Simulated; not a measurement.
## Magnetic state of 1 ML Fe on Re(0001), fcc site, 1 substrate layers from several starts

A self-consistent run ends on one state, which hangs on the start. Several orders of 1 ML Fe on Re(0001), fcc site, 1 substrate layers are therefore started and their energies compared.

Main program and level: unnamed code; PBEsol; plane-wave spin-polarised DFT, collinear, PAW, relaxation of atoms; PAW set soft_1.

### 1. Set-up

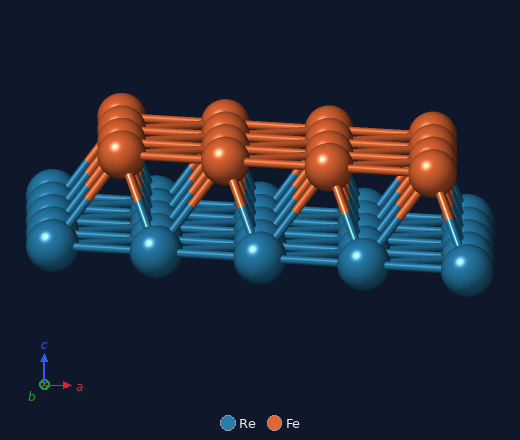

The starting structure, seen nearly edge on (rhenium blue, iron orange). 4×4×1 cells are drawn. Some periodic images of atoms are drawn too.

The cell holds 2 atoms: 1 Re and 1 Fe. Its edges and angles: a = 2.761 Å, b = 2.761 Å, c = 16.105 Å, α = 90.0°, β = 90.0°, γ = 120.0°. pseudomorphic film on a typed substrate lattice, hard-sphere layer spacings, unrelaxed, 14 A of vacuum. Vacuum lies along c.

### 2. A first, coarse relaxation

The free atoms are relaxed at fixed cell.

File input.yaml:

```yaml
crystal:
  lattice:
    - [2.7608, 0.0, 0.0]
    - [-1.3804, 2.390923, 0.0]
    - [0.0, 0.0, 16.105004]
  atoms:
    - { symbol: Re, position: [0.0, 0.0, 0.434648] }
    - { symbol: Fe, position: [0.666667, 0.333333, 0.565352], spin: 2.8 }
magnetization:
  spin_polarized: true
kpoints:
  mp_grid: { grid: [10, 10, 1] }
hamiltonian:
  xc: pbesol
  pseudopotentials: { kind: paw, paw: { folder: soft_1 }, xc_functional: pbe }
scf:
  occupations: { method: fermi_dirac, width: 0.05 }
  lower_state_search: "off"
relax:
  adjacent_minimum: "off"
  f_tol: 0.05
  max_steps: 40
```

On the command line:

```bash
$ dft run input.yaml --threads 4 --pin off --max-ram 8192MiB --backend cpu --events-out ev --progress --plain --runs-dir out
```

Numbers of over 12 decimals in the logs are rounded to 6 here.

What it wrote:

```text
Warning: the atoms were moved onto the symmetric positions of the space group found under crystal.symmetry.tolerance 1.0e-5 (fractional; no operation is sought that the atoms, as they stand in a round, miss by more than twice it, and no atom is moved by as much as it), and the run uses the moved positions. Before a round's move an operation carried an atom to 1.38e-6 Å from where it should land, the largest such dist [...]
Engine: dft, aarch64-unknown-linux-gnu
Pseudopotentials: kind: paw
Pseudopotential: Re, paw, valence charge 15, recommended cutoff 420 eV (normal), soft_1/Re.paw
Pseudopotential: Fe, paw, valence charge 16, recommended cutoff 420 eV (normal), soft_1/Fe.paw
Functional definition: PBEsol
  exchange = pbesol_x
  correlation = pbesol_c
Crystal: 2 atoms, lattice volume = 106.307 Å³
Basis set: ecut = 420 eV, 2087 PW (Γ), exchange–correlation on 40×40×216 points (8 copies of the dense FFT grid, shifted against one another)
Bands: 21, of which v1, the nominal top of the filled ones, is band 16 counted from 1 (15 counted from 0)
Symmetry: 6 space group operations
Space group: P3m1 (ITA 156), of the structure as read, at distance tolerance 4.7e-5 Å
Magnetic group: BNS 156.49 (UNI 1279), of the structure as read, at distance tolerance 4.7e-5 Å
k-points: 14 of 100 (time reversal used)
Non-local potential: Re, projectors of the file, l = 0: 3, l = 1: 2, l = 2: 2, l = 3: 1
Non-local potential: Fe, projectors of the file, l = 0: 3, l = 1: 2, l = 2: 3, l = 3: 1
PAW form: soft (Blöchl's): semilocal exchange-correlation on the pseudo side does not see the compensation charge
PAW frozen core: Re, regenerated for the run's functional, and the local potential with it (the file was generated under x = pbe(κ = 0.804, μ = 0.219515), c = pbe(β = 0.066725))
PAW frozen core: Fe, regenerated for the run's functional, and the local potential with it (the file was generated under x = pbe(κ = 0.804, μ = 0.219515), c = pbe(β = 0.066725))
PAW one-centre angular grid: Re, 590 points (default); XC on 64 Gauss nodes
PAW one-centre angular grid: Fe, 590 points (default); XC on 64 Gauss nodes
Initial density: superposition of atomic densities (neutral atoms: chi_scale 0, normalization atom)
Starting moments: Σ|m| = 2.8 μB on 1 of 2 sites
Initial wavefunctions: pseudopotential atomic-orbital guess
Functional: x = pbesol(κ = 0.804, μ = 0.123457), c = pbesol(β = 0.046)
SCF iter   1: F=—  HF=-15185.421556 eV  |F-HF|=—  |Δ(HF+E_count)|=         —  Δρ=5.54e-2 (↑2.19e-2 ↓5.54e-2)  dr2=1.51e1  dr2_m=6.23e-1  M=1.900 μB ∫|m|=2.181 μB  β_m=0.30  ethr=3.10e-3  ⟨swp⟩=8.5  Hψ=3297  notcnv=0
preconditioner: auto → LDOS  [metal: Δε(μ)=0.013 eV  Ē_g=5.482 eV  σ=0.050 eV  W_gap=0.06  n_scr=10 (ndim 8)  ℏωp=13.9 eV  f_vac=0.609  D(μ)=3.91/eV (n_scr^D=12)]
spin=Collinear: LDOS preconditioning applied to the charge; magnetization (m = ρ↑ − ρ↓) channel mixes plain (no charge-response kernel on spin).
SCF iter   2: F=—  HF=-15184.657588 eV  |F-HF|=—  |Δ(HF+E_count)|=   7.64e-1  Δρ=3.51e-2 (↑1.58e-2 ↓3.51e-2)  dr2=7.15e0  dr2_m=2.10e-1  M=1.942 μB ∫|m|=2.275 μB  β_m=0.30  ethr=3.10e-3  ⟨swp⟩=2.1  Hψ=1138  notcnv=0  defer=6
SCF iter   3: F=—  HF=-15184.242748 eV  |F-HF|=—  |Δ(HF+E_count)|=   4.15e-1  Δρ=1.11e-2 (↑9.18e-3 ↓1.11e-2)  dr2=1.40e0  dr2_m=3.20e-2  M=2.013 μB ∫|m|=2.459 μB  β_m=0.30  ethr=3.10e-3  ⟨swp⟩=2.7  Hψ=961  notcnv=0  defer=6
SCF iter   4: F=—  HF=-15184.209015 eV  |F-HF|=—  |Δ(HF+E_count)|=   3.37e-2  Δρ=4.95e-3 (↑4.95e-3 ↓4.90e-3)  dr2=2.35e-2  dr2_m=1.76e-2  M=2.096 μB ∫|m|=2.608 μB  β_m=1.00  ethr=3.10e-3  ⟨swp⟩=2.1  Hψ=905  notcnv=0  defer=5
SCF iter   5: F=—  HF=-15184.229446 eV  |F-HF|=—  |Δ(HF+E_count)|=   2.04e-2  Δρ=3.20e-3 (↑2.44e-3 ↓3.20e-3)  dr2=5.58e-3  dr2_m=5.63e-3  M=2.073 μB ∫|m|=2.724 μB  β_m=1.00  ethr=7.57e-5  ⟨swp⟩=2.5  Hψ=1155  notcnv=0  defer=6
SCF iter   6: F=—  HF=-15184.232945 eV  |F-HF|=—  |Δ(HF+E_count)|=   3.50e-3  Δρ=1.41e-3 (↑9.25e-4 ↓1.41e-3)  dr2=1.87e-3  dr2_m=8.77e-4  M=2.065 μB ∫|m|=2.770 μB  β_m=1.00  ethr=1.80e-5  ⟨swp⟩=2.4  Hψ=1068  notcnv=0  defer=6
SCF iter   7: F=—  HF=-15184.236907 eV  |F-HF|=—  |Δ(HF+E_count)|=   3.96e-3  Δρ=1.19e-3 (↑6.75e-4 ↓1.19e-3)  dr2=3.16e-3  dr2_m=6.72e-4  M=2.074 μB ∫|m|=2.801 μB  β_m=0.30  ethr=6.03e-6  ⟨swp⟩=2.1  Hψ=881  notcnv=0  defer=6
Mixer restart at iter 7: flushing history
spin-set hold released at iteration 7 (site moments contracting): the magnetisation degrees of freedom join the quasi-Newton model from the next iteration; the mixer history was flushed
SCF iter   8: F=—  HF=-15184.240253 eV  |F-HF|=—  |Δ(HF+E_count)|=   3.35e-3  Δρ=1.54e-3 (↑6.88e-4 ↓1.54e-3)  dr2=4.05e-3  dr2_m=1.08e-3  M=2.084 μB ∫|m|=2.815 μB  β_m=0.65  ethr=6.03e-6  ⟨swp⟩=1.0  Hψ=583  notcnv=0  defer=6
SCF iter   9: F=—  HF=-15184.244068 eV  |F-HF|=—  |Δ(HF+E_count)|=   3.82e-3  Δρ=1.61e-3 (↑9.34e-4 ↓1.61e-3)  dr2=3.57e-3  dr2_m=1.50e-3  M=2.112 μB ∫|m|=2.852 μB  β_m=0.65  ethr=6.03e-6  ⟨swp⟩=2.0  Hψ=701  notcnv=0  defer=6
SCF iter  10: F=—  HF=-15184.245156 eV  |F-HF|=—  |Δ(HF+E_count)|=   1.09e-3  Δρ=2.00e-3 (↑6.30e-4 ↓2.00e-3)  dr2=9.71e-3  dr2_m=5.25e-4  M=2.148 μB ∫|m|=2.891 μB  β_m=0.67  ethr=6.03e-6  ⟨swp⟩=2.0  Hψ=956  notcnv=0  defer=6
SCF iter  11: F=—  HF=-15184.244911 eV  |F-HF|=—  |Δ(HF+E_count)|=   2.45e-4  Δρ=4.75e-4 (↑4.75e-4 ↓4.47e-4)  dr2=1.54e-3  dr2_m=7.35e-6  M=2.180 μB ∫|m|=2.920 μB  β_m=0.57  ethr=6.03e-6  ⟨swp⟩=1.5  Hψ=698  notcnv=0  defer=6
SCF iter  12: F=—  HF=-15184.244871 eV  |F-HF|=—  |Δ(HF+E_count)|=   4.06e-5  Δρ=3.00e-4 (↑3.00e-4 ↓1.84e-4)  dr2=3.26e-4  dr2_m=5.31e-6  M=2.178 μB ∫|m|=2.914 μB  β_m=0.49  ethr=4.96e-6  ⟨swp⟩=1.1  Hψ=607  notcnv=0  defer=6
SCF iter  13: F=-15184.244823 eV  HF=-15184.244856 eV  |F-HF|=3.29e-5  |Δ(HF+E_count)|=   1.47e-5  Δρ=8.71e-5 (↑8.71e-5 ↓4.15e-5)  dr2=3.68e-5  dr2_m=1.09e-6  M=2.175 μB ∫|m|=2.909 μB  ethr=2.02e-7  ⟨swp⟩=3.5  Hψ=2142  notcnv=0
SCF 1 converged in 13 iterations: F = -15184.244823 eV  dr2 = 3.68e-5
[...]
relax step   1: F+E_penalty+E_count = -15184.24482287 eV  Δ(F+E_penalty+E_count) = +0.000e0 eV  max|allowed force component| = 1.409e0 eV/Å  Δτ_max = 0.0000 Å  (13 SCF iters, dr2 threshold 6.25e-5 eV, accepted)
[...]
relax step   2: F+E_penalty+E_count = -15184.54702410 eV  Δ(F+E_penalty+E_count) = -3.022e-1 eV  max|allowed force component| = 7.943e-1 eV/Å  Δτ_max = 0.1163 Å  (13 SCF iters, dr2 threshold 1.00e-4 eV, accepted)
[...]
relax step   4: F+E_penalty+E_count = -15184.57972286 eV  Δ(F+E_penalty+E_count) = -3.270e-2 eV  max|allowed force component| = 1.596e-1 eV/Å  Δτ_max = 0.0414 Å  (16 SCF iters, accepted)
[...]
relax step   5: F+E_penalty+E_count = -15184.58058215 eV  Δ(F+E_penalty+E_count) = -8.593e-4 eV  max|allowed force component| = 2.275e-2 eV/Å  Δτ_max = 0.0063 Å  (17 SCF iters, accepted)
SCF converged after 17 iterations
Magnetization: 0.0000 μB (15.5000 up, 15.5000 down)
Absolute magnetization: 0.0000 μB (∫|ρ↑−ρ↓|, with the PAW one-centre terms)
Spin contamination: 0.0000 ħ² per cell (⟨S²⟩ above its minimum at these occupations)
Per-site moments (μB) at R_I (Å): [(-2.267802143490664e-6, 0.992484), (7.194230706987268e-6, 0.992484)]
Free energy (F): -15184.580582 eV
Harris-Foulkes:  -15184.580582 eV  (|F-HF|=1.76e-10)
Internal energy: -15184.564677 eV  (E = F + TS)
E sigma→0 (E₀):  -15184.572630 eV
Entropy (-TS):   -0.015905 eV (-7.953 meV/atom)
Fermi energy:    1.727659 eV
--- Per-component energies (eV) ---
  E_band       = -884.589370
  E_kinetic    = 850.384053
  E_local      = -25032.785770  (includes V_loc(G=0)·N_el)
  E_nonlocal   = 374.868242
  E_hartree    = 11914.609855
  E_xc         = -460.612426
  E_vxc        = -427.103245  (∫ρ·V_xc dr)
  E_paw        = -9926.979659  (= ΣΔE_a)
  E_vpaw       = -479.172024  (= ΣTr[D̂ρ^β])
  E_aug_tail   = -0.000935  (compensation charges beyond the density's cutoff)
  E_ewald      = 7095.539434
  E_core_change = 0.412529  (= ΣΔE_core)
  E_smearing   = -0.015905  (= −TS)
  E_closure    = -0.000000  (closes the sum)
  Σ components = -15184.580582   (vs F -15184.580582, Δ=0.00e0)
--- Forces (eV/Å), atoms counted from 1 ---
  atom   1  Re     0.00000000    -0.00000000     0.02274647
  atom   2  Fe    -0.00000000     0.00000000    -0.02275693
  max |Σ_I F_I| component: 1.05e-5 eV/Å
--- Relaxed structure (5 steps of the walk, 4 accepted, 0 SCFs on fresh bases) ---
  F+E_penalty+E_count = -15184.58058215 eV   max|allowed force component| = 2.275e-2 eV/Å
  atoms:
    - { symbol: Re, position: [-1.8503725900345803e-17, -1.85036994305662e-17, 0.444046] }
    - { symbol: Fe, position: [0.666667, 0.333333, 0.555954] }
```

The job ended after 9.5 s (4 threads of Arm Neoverse V2, shared host; peak memory 0.43 GiB).

Relaxation path:

```
step  energy less that of the first step (eV)  largest force component (eV/Å)
   1                                   0.0000                          1.4093
   2                                  -0.3022                          0.7943
   3                                  -0.2056                          2.0270
   4                                  -0.3349                          0.1596
   5                                  -0.3358                          0.0228
```

Relaxation step 3 was tried and not accepted.

The run keeps the 6 symmetry operations that it works with, so distortions that break them were not tested.

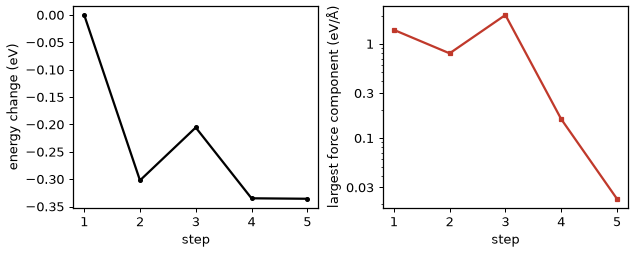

Energy and largest force along the relaxation.

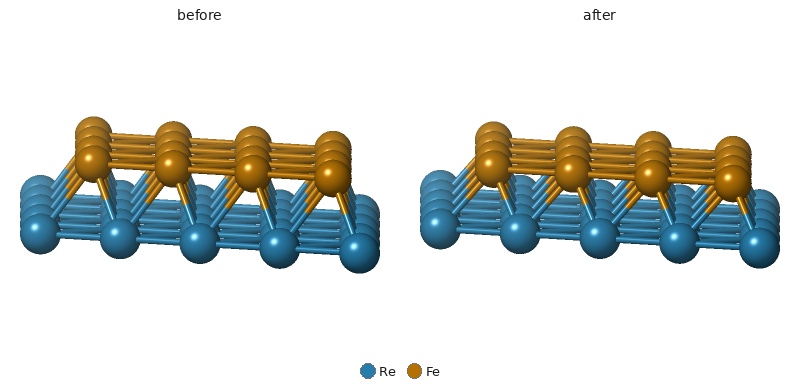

The structure before and after the relaxation, drawn at the same scale.

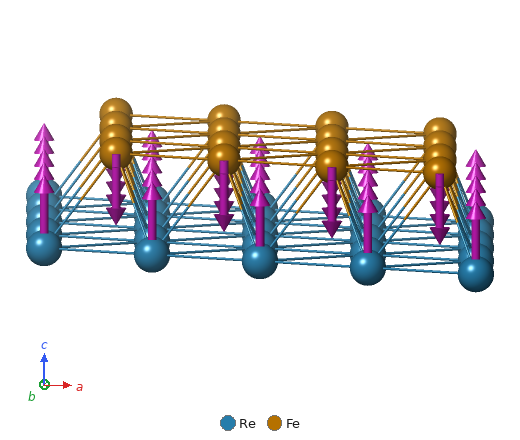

Displacements in the relaxation, exaggerated; the longest in the cell stands for 0.15 Å. 4×4×1 cells are drawn. Some periodic images of atoms are drawn too.

The atoms that moved most (Å):

```
atom     dx     dy      dz  length
 Re1  0.000  0.000   0.151   0.151
 Fe2  0.000  0.000  -0.151   0.151
```

The relaxed structure:

```
Re Fe
1.0
     2.76080    0.00000    0.00000
    -1.38040    2.39092    0.00000
     0.00000    0.00000   16.10500
Re Fe
1 1
Direct
  0.00000 0.00000 0.44405
  0.66667 0.33333 0.55595
```

The relaxation ends 168 meV an atom lower, with a largest force component of 0.023 eV/Å.

### 3. Relaxation

Starting from the last geometry, the atoms are relaxed further.

input.yaml, the sections that differ from step 2:

```yaml
crystal:
  lattice:
    - [2.76080004, 0.0, 0.0]
    - [-1.38040002, 2.39092297, 0.0]
    - [0.0, 0.0, 16.105004]
  atoms:
    - { symbol: Re, position: [0.0, 0.0, 0.44404553] }
    - { symbol: Fe, position: [0.66666667, 0.33333333, 0.55595447], spin: 2.8 }
kpoints:
  mp_grid: { grid: [14, 14, 1] }
relax:
  adjacent_minimum: "off"
  f_tol: 0.01
  max_steps: 60
# magnetization, hamiltonian, scf: as in step 2
```

What it wrote:

```text
[...]
Crystal: 2 atoms, lattice volume = 106.307 Å³
Basis set: ecut = 420 eV, 2087 PW (Γ), exchange–correlation on 40×40×216 points (8 copies of the dense FFT grid, shifted against one another)
Bands: 21, of which v1, the nominal top of the filled ones, is band 16 counted from 1 (15 counted from 0)
Symmetry: 6 space group operations
[...]
k-points: 24 of 196 (time reversal used)
[...]
Starting moments: Σ|m| = 2.8 μB on 1 of 2 sites
[...]
SCF iter   1: F=—  HF=-15185.983593 eV  |F-HF|=—  |Δ(HF+E_count)|=         —  Δρ=6.82e-2 (↑2.70e-2 ↓6.82e-2)  dr2=1.55e1  dr2_m=1.50e0  M=1.402 μB ∫|m|=1.855 μB  β_m=0.30  ethr=3.10e-3  ⟨swp⟩=8.5  Hψ=6050  notcnv=0
[...]
SCF iter  27: F=-15184.578153 eV  HF=-15184.578153 eV  |F-HF|=1.46e-8  |Δ(HF+E_count)|=   9.45e-8  Δρ=3.72e-6 (↑1.72e-6 ↓3.72e-6)  dr2=2.13e-8  dr2_m=3.83e-9  M=0.271 μB ∫|m|=0.486 μB  ethr=7.41e-9  ⟨swp⟩=3.0  Hψ=3218  notcnv=0
WARN: the net moment that the starting moments add up to was not kept: the SCF closed with a net magnetisation of 2.7e-1 μB in size, at most 0.1 of the 2.8 μB that the starting moments add up to as vectors. Its absolute magnetisation is 4.9e-1 μB, where they sum to 2.8 μB in size (1 site): that figure counts also what cancels out within the cell. The system's net moment may be that small; this SCF shows only that its start led to no larger one. To try another start: change the starting moments (crystal.atoms[].spin, magnetization.per_species, magnetization.initial_magnetization, or on a non-collinear deck that types none of these the spinor_matrix: [rest of the remark cut]
SCF 1 converged in 27 iterations: F = -15184.578153 eV  dr2 = 2.13e-8
[...]
relax step   1: F+E_penalty+E_count = -15184.57815312 eV  Δ(F+E_penalty+E_count) = +0.000e0 eV  max|allowed force component| = 6.326e-2 eV/Å  Δτ_max = 0.0000 Å  (27 SCF iters, dr2 threshold 2.50e-6 eV, accepted)
[...]
relax step   2: F+E_penalty+E_count = -15184.57829126 eV  Δ(F+E_penalty+E_count) = -1.381e-4 eV  max|allowed force component| = 6.962e-3 eV/Å  Δτ_max = 0.0020 Å  (9 SCF iters, dr2 threshold 2.50e-7 eV, accepted)
[...]
relax step   3: F+E_penalty+E_count = -15184.57829126 eV  Δ(F+E_penalty+E_count) = -5.475e-10 eV  max|allowed force component| = 6.950e-3 eV/Å  Δτ_max = 0.0000 Å  (2 SCF iters, accepted)
SCF converged after 2 iterations
Magnetization: 0.2693 μB (15.6346 up, 15.3654 down)
Absolute magnetization: 0.4820 μB (∫|ρ↑−ρ↓|, with the PAW one-centre terms)
[...]
Per-site moments (μB) at R_I (Å): [(-0.065443, 0.991270), (0.356617, 0.991270)]
Free energy (F): -15184.578291 eV
[...]
Internal energy: -15184.562334 eV  (E = F + TS)
E sigma→0 (E₀):  -15184.570313 eV
Entropy (-TS):   -0.015957 eV (-7.979 meV/atom)
Fermi energy:    1.721080 eV
[...]
--- Forces (eV/Å), atoms counted from 1 ---
  atom   1  Re     0.00000000    -0.00000000     0.00695171
  atom   2  Fe    -0.00000000     0.00000000    -0.00694891
  max |Σ_I F_I| component: 2.79e-6 eV/Å
--- Relaxed structure (3 steps of the walk, 3 accepted, 0 SCFs on fresh bases) ---
  F+E_penalty+E_count = -15184.57829126 eV   max|allowed force component| = 6.950e-3 eV/Å
  atoms:
    - { symbol: Re, position: [1.850371700815422e-17, -1.8503717008154225e-17, 0.444167] }
    - { symbol: Fe, position: [0.666667, 0.333333, 0.555833] }
```

Run time: 8.4 s. Hardware: 4 threads; peak memory 0.47 GiB; 31 s of CPU time.

Hardly anything moved in the relaxation; the energy changed by under 0.2 meV an atom.

(Continued in part 2 of 2.)

[Logs and program files are shortened in this print: banners, set-up blocks, solver, clock and traceback lines can be left out without a mark of their own.]

[Logs are printed without paths, hosts, clocks, repeated set-up lines and the standing remarks that a program may print on its own settings, such as how far it seeks lower states.]

[Hosts, paths, dates, database ids (printed as entryN), source tags and the programs' standing remarks are cut or masked in the printed files.]

[Where a cell is said to come from a database of computed structures, the database is the Materials Project.]
